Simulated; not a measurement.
The calculation's input:

```
crystal:
  lattice:
    - [3.4091673133, 2.958e-07, 0.0]
    - [-1.7045839128, 2.9524253512, 0.0]
    - [0.0, 0.0, 28.98893312]
  atoms:
    - { symbol: Mn, position: [0.0, 0.0, 0.2893919155], spin: 3.0 }
    - { symbol: Se, position: [0.6666666667, 0.3333333333, 0.340999324] }
    - { symbol: S, position: [0.3333333333, 0.6666666667, 0.2461501583] }
  periodic: [true, true, false]
basis:
  ecutwfc: 420
kpoints:
  mp_grid: { grid: [18, 18, 1] }
hamiltonian:
  xc: pbe
scf:
  occupations: { method: gaussian, width: 0.2 }
output:
  forces: true
  stress: true
  eigenvalues: true
  populations: true
  write_density: true
  write_potential: true
  elf: true
  volumetric_format: npy
magnetization:
  spin_polarized: true
relax:
  adjacent_minimum: "off"
  f_tol: 0.001
  max_steps: 60
  cell: { stress_2d_tol: 0.005 }
```

Command:

```sh
dft run input.yaml --threads 1 --pin off --max-ram 2560MiB --backend cpu --events-out ev --progress --plain --runs-dir out
```

The fields are those of the run's last geometry, not of the input's.

A structure generated by program, which may or may not match a known phase; spin-polarised.

Computed with an electronic-structure code, DFT PBE, scalar-relativistic, plane waves, PAW.

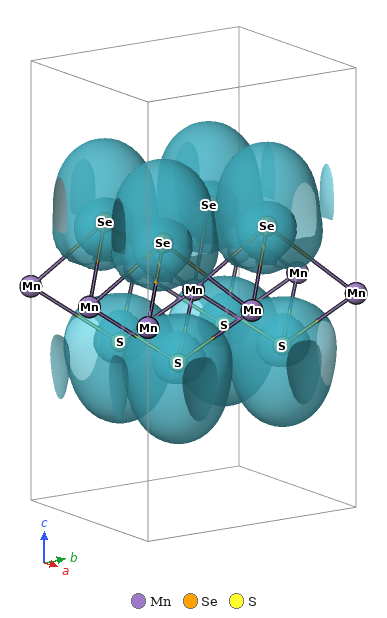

MnSeS. Isosurface of the ELF at 0.7 (cyan), seen slightly off an axis. Only the valence region is drawn (cores and ρ < 0.01 e/Å³ removed). Sticks mark near contacts.

Q: What do the ELF domains correspond to?

A: At this value the surface marks out one region wrapped around S (its valence shell) and one region wrapped around Se (its valence shell), counted in one cell of 3 atoms. Counts are for one cell; the picture repeats the cell along the surface.

Values along some short contacts:
Mn–S (2.33 Å): the ELF peaks at about 0.85 in the valence shell of S, 0.8 Å from its nucleus, and is about 0.55 at the midpoint. Mn–Se (2.47 Å): the ELF is about 0.60 at the midpoint.

Q: Does the calculation make it a metal, or give it a gap?

A: It is gapless in this calculation (a metal or semimetal).

Run time: the PBE cell relaxation behind this (3 atoms in its input) needed 12 min on one thread of Intel Xeon at 2.5 GHz (Skylake/Cascade Lake), with a peak memory of 0.82 GiB. The host was shared, and the program was a development build.
